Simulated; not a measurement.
# Honeycomb BP monolayer from above and from the side

Honeycomb BP monolayer; a = 3.206 Å in the plane. This is the relaxed structure, by PBE with D3(BJ) dispersion.

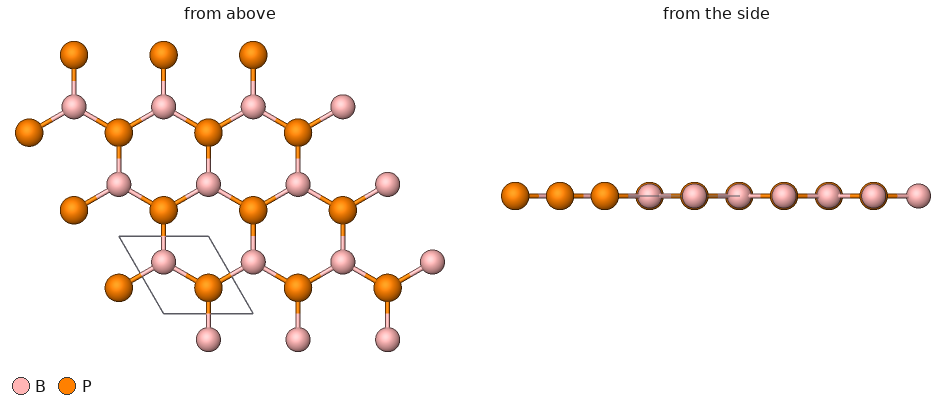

All atoms lie in one plane. Each B has three P neighbours, 1.85 Å away, in a flat triangle. Around each P lie three B, in a flat triangle, 1.85 Å away.

The run (cell relaxation, PBE-D3(BJ), BP, 2 atoms, k-mesh 12×12×1, cutoff 420 eV) took 15 s on 4 threads of Intel Xeon at 2.50GHz (Skylake/Cascade Lake), shared host.
